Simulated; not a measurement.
# The band structure of 1T-PtS₂ 4 layers in an electric field

1T-PtS₂ 4 layers, a = 3.572 Å in the plane. Calculated with the PBE functional (a plane-wave cutoff of 420 eV and 18 × 18 × 1 k-points). The field stands at right angles to the layer. Each panel has its zero at its own valence-band top.

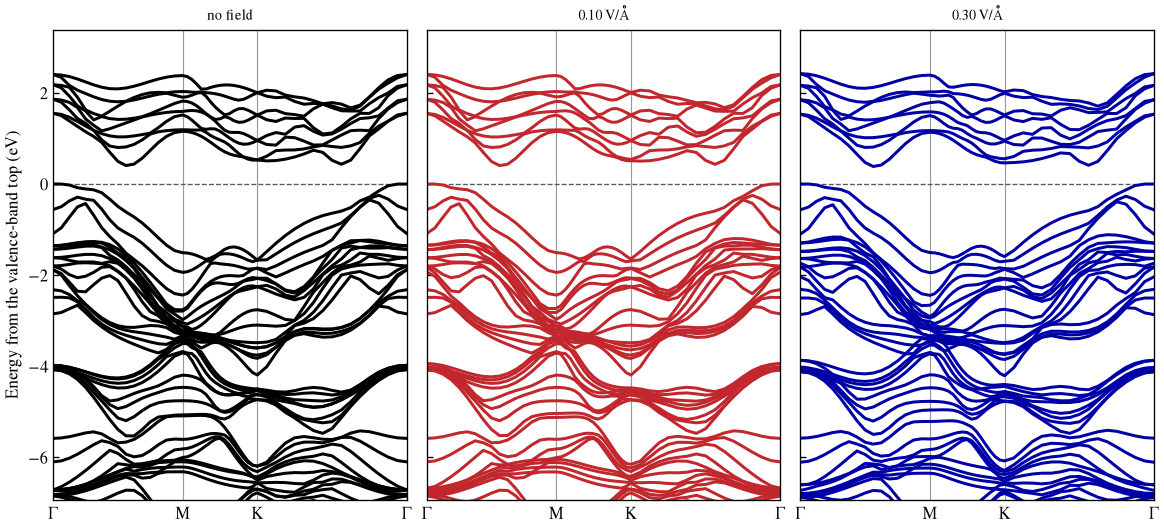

| field | gap on the path (eV) | smallest vertical gap (eV) | valence top | conduction bottom |
| --- | --- | --- | --- | --- |
| no field | 0.41 | 0.99 | Γ | between M and Γ (about 44 % of the way from M) |
| 0.10 V/Å | 0.40 | 0.99 | Γ | between M and Γ (about 44 % of the way from M) |
| 0.30 V/Å | 0.38 | 0.96 | Γ | between M and Γ (about 44 % of the way from M) |

The gap on this path is largest with no field, 0.41 eV, and smallest with 0.30 V/Å, 0.38 eV. Spin–orbit coupling is left out.

What the underlying runs cost (PBE-D3(BJ), PtS2, 12 atoms, k-mesh 18×18×1, cutoff 420 eV), all on 4 threads of Arm Neoverse V2, shared host:

| run | runs | wall time |
| --- | --- | --- |
| SCF, bands and DOS | 1 | 58 s |
| SCF and bands | 2 | 58 s each |
